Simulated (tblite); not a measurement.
# C5H8O2: relaxed scan

C5H8O2, computed with GFN2-xTB relaxed scan under a harmonic restraint, gas phase (tblite 0.8.0).

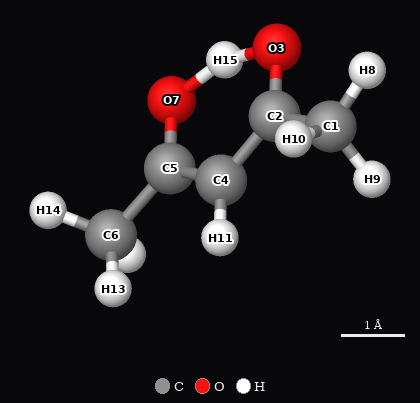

*The structure as given in the input (ball-and-stick view, seen at a tilt; atoms are numbered from 1 in the order of the input).*

## Key numbers

| quantity | value |
| --- | --- |
| outcome | converged |
| hardware | 1 CPU thread, shared host |
| peak memory | 0.19 GiB |

## Input file
```
{"job": {"xc": "GFN2-xTB", "basis": "xTB", "coordinate": [["d", [14, 6], 1], ["d", [14, 2], -1]], "kind": "drive"}, "charge": 0, "multiplicity": 1}
C      2.481589    -0.549441     0.072639
C      1.224330     0.267773     0.059454
O      1.315727     1.536190     0.126688
C     -0.019621    -0.364282    -0.026141
C     -1.168241     0.427407    -0.033169
C     -2.529372    -0.192900    -0.120036
O     -1.086685     1.699490     0.035170
H      3.347215     0.103224     0.151093
H      2.546936    -1.139005    -0.840229
H      2.462920    -1.237417     0.915798
H     -0.081125    -1.436051    -0.082742
H     -3.023670     0.149809    -1.027287
H     -2.469592    -1.276067    -0.124105
H     -3.132164     0.137235     0.723544
H      0.131401     1.885499     0.095012
```

The first line tells a small driver script what to run in tblite; the rest is the geometry in Å.

Command:
```bash
OMP_NUM_THREADS=1 python <driver script> task.json out
```

## What the program printed
```
point  coordinate     E/eV
  0      0.088     -623.09444
  1      0.178     -623.11057
  2      0.265     -623.13424
  3      0.349     -623.15995
  4      0.430     -623.18318
  5      0.510     -623.20037
  6      0.589     -623.21068
  7      0.668     -623.21240
```

The tblite run behind this (15 atoms in its input) took 0.24 s of wall time on one thread of AMD EPYC 9R45. The machine was shared with other jobs.
